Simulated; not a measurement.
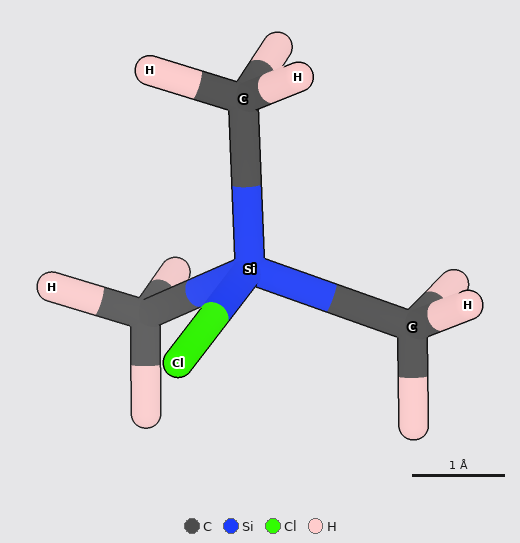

Fig. 1: The input geometry (stick view, seen at a tilt). Bond lengths as drawn: Cl–Si 2.22 Å, C–H 1.08 to 1.09 Å and C–Si 1.90 Å.

## Run report: C3H9ClSi, frequency calculation

- system: C3H9ClSi
- method: HF/3-21G, RHF

The geometry was optimised with HF/3-21G. Figures and captions count atoms from 1; the log counts them from 0 in places.

## The input
```yaml
crystal:
  periodic: [false, false, false]
  atoms:
    - {symbol: C, position_ang: [-1.725397, 0.569593, 0.231273]}
    - {symbol: Si, position_ang: [0.097262, 0.276668, -0.209005]}
    - {symbol: C, position_ang: [1.236978, 0.340913, 1.307126]}
    - {symbol: C, position_ang: [0.356658, -1.285314, -1.255263]}
    - {symbol: Cl, position_ang: [0.696195, 1.980383, -1.496037]}
    - {symbol: H, position_ang: [-1.850065, 1.506638, 0.762940]}
    - {symbol: H, position_ang: [-2.090790, -0.233713, 0.866395]}
    - {symbol: H, position_ang: [-2.339557, 0.602663, -0.662023]}
    - {symbol: H, position_ang: [1.119454, 1.277574, 1.841091]}
    - {symbol: H, position_ang: [2.277022, 0.245926, 1.014633]}
    - {symbol: H, position_ang: [0.999170, -0.472047, 1.988842]}
    - {symbol: H, position_ang: [0.081194, -2.168465, -0.683987]}
    - {symbol: H, position_ang: [1.394588, -1.383904, -1.554004]}
    - {symbol: H, position_ang: [-0.252702, -1.256915, -2.152001]}
basis:
  gaussian:
    orbitals: 3-21G.json
phonons:
  temperatures: {t_min: 298.15, t_max: 298.15, t_step: 1}
hamiltonian:
  xc: hf
```

Run as:
```bash
dft run run.yaml --threads 1 --pin off --max-ram 3480MiB --events-out events.jsonl --progress --plain --runs-dir runs
```

## What the program printed
```
Functional definition: HF
  name "HF"
  exchange = exact_x
  correlation = 0
918 factors; integrals over basis functions are off by at most 5.2e-4 eV
mean field evaluation 1: about -23481.2633 eV, gradient 2.7e1 eV
mean field evaluation 2: about -23481.2574 eV, gradient 2.7e1 eV
mean field evaluation 4: about -23483.2178 eV, gradient 1.9e0 eV
mean field evaluation 8: about -23483.2299 eV, gradient 1.8e-4 eV
mean field -23483.22991217 eV, -862.9927817674 hartree, gradient 1.2e-5 eV, S^2 0.000000; 0 other end points of the search recorded, 0 dependent functions left out
the calculation of the forces begins
reference -23483.22991217 eV, -862.9927817674 hartree; 29, 29 occupied and 42, 42 virtual orbitals, 918 factors
these checks for a lower state are left out or cut short: stability, starts, cluster_reference, orbital_swaps, neighbouring_geometries, increment
918 factors; integrals over basis functions are off by at most 5.2e-4 eV
mean field evaluation 16: about -23483.2298 eV, gradient 1.0e-4 eV
mean field -23483.22977681 eV, -862.9927767928 hartree, gradient 8.8e-7 eV, S^2 0.000000; 0 other end points of the search recorded, 0 dependent functions left out
[... from here on the field's lines of each further geometry are left out, up to the last ...]
the calculation of the forces begins
reference -23483.22982901 eV, -862.9927787113 hartree; 29, 29 occupied and 42, 42 virtual orbitals, 918 factors
these checks for a lower state are left out or cut short: stability, starts, cluster_reference, orbital_swaps, neighbouring_geometries, increment
918 factors; integrals over basis functions are off by at most 5.2e-4 eV
mean field -23483.22983014 eV, -862.9927787528 hartree, gradient 8.8e-7 eV, S^2 0.000000; 0 other end points of the search recorded, 0 dependent functions left out
the calculation of the forces begins
reference -23483.22983014 eV, -862.9927787528 hartree; 29, 29 occupied and 42, 42 virtual orbitals, 918 factors
Total energy: -23483.22991217 eV, -862.9927817674 hartree
Atom 0 at    -1.725397     0.569593     0.231273 Å, force    -0.000205    -0.000746     0.000574 eV/Å
Atom 1 at     0.097262     0.276668    -0.209005 Å, force     0.000181     0.000571    -0.000405 eV/Å
Atom 2 at     1.236978     0.340913     1.307126 Å, force    -0.000260    -0.000774     0.000533 eV/Å
Atom 3 at     0.356658    -1.285314    -1.255263 Å, force    -0.000263    -0.000728     0.000564 eV/Å
Atom 4 at     0.696195     1.980383    -1.496037 Å, force    -0.000122    -0.000348     0.000261 eV/Å
Atom 5 at    -1.850065     1.506638     0.762940 Å, force     0.000116     0.000181    -0.000148 eV/Å
Atom 6 at    -2.090790    -0.233713     0.866395 Å, force     0.000007     0.000340    -0.000208 eV/Å
Atom 7 at    -2.339557     0.602663    -0.662023 Å, force     0.000101     0.000146    -0.000167 eV/Å
Atom 8 at     1.119454     1.277574     1.841091 Å, force     0.000009     0.000182    -0.000160 eV/Å
Atom 9 at     2.277022     0.245926     1.014633 Å, force     0.000021     0.000182    -0.000183 eV/Å
Atom 10 at     0.999170    -0.472047     1.988842 Å, force     0.000186     0.000326    -0.000162 eV/Å
Atom 11 at     0.081194    -2.168465    -0.683987 Å, force     0.000112     0.000226    -0.000305 eV/Å
Atom 12 at     1.394588    -1.383904    -1.554004 Å, force     0.000071     0.000215    -0.000086 eV/Å
Atom 13 at    -0.252702    -1.256915    -2.152001 Å, force     0.000046     0.000227    -0.000109 eV/Å
Dipole moment:    -0.240376    -0.683772     0.516539 e Å
Vibrations: 136.15 152.45 152.49 177.80 177.81 229.62 230.63 230.64 419.12 646.97 766.91 766.92 835.05 896.76 896.76 1006.37 1006.38 1007.85 1478.12 1478.13 1489.09 1610.39 1619.02 1619.04 1623.96 1623.97 1635.75 3183.11 3183.12 3185.34 3253.04 3253.05 3255.17 3272.48 3273.58 3273.58 cm⁻¹, zero-point energy 3.288471 eV
```

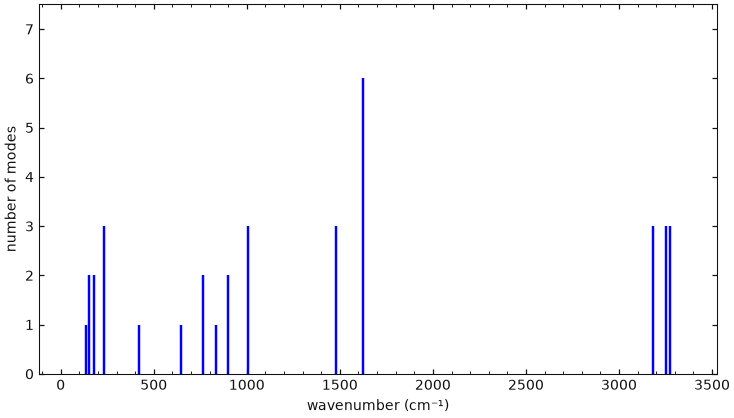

Fig. 2: Harmonic vibrational wavenumbers from the force constants; neighbouring modes closer than 14 cm⁻¹ are counted in one stick. 36 modes from 136 to 3274 cm⁻¹, none imaginary.

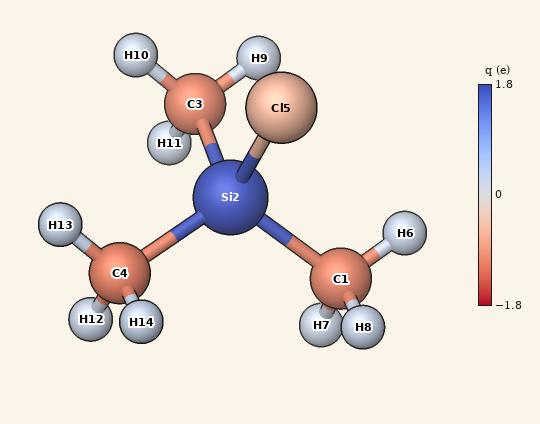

Fig. 3: Mulliken charges, as the colour of each atom (ball-and-stick view, seen at a tilt; atoms are numbered from 1 in the order of the input). By element: C −1.09, Si +1.72, Cl −0.54 and H +0.22 to +0.24 e.

## Results in brief

| quantity | value |
| --- | --- |
| outcome | converged |
| total energy | −862.992782 hartree |
| basis functions | 71 |
| largest force | 0.001 eV/Å |
| zero-point energy | 0.120849 hartree |
| dipole moment | 4.27 D |
| wavenumbers, lowest and highest | 136 and 3274 cm⁻¹ |
| hardware | 1 thread of Arm Neoverse V1, 24 GiB of memory available, shared host |
| wall time | 91 s |
| peak memory | 0.16 GiB |
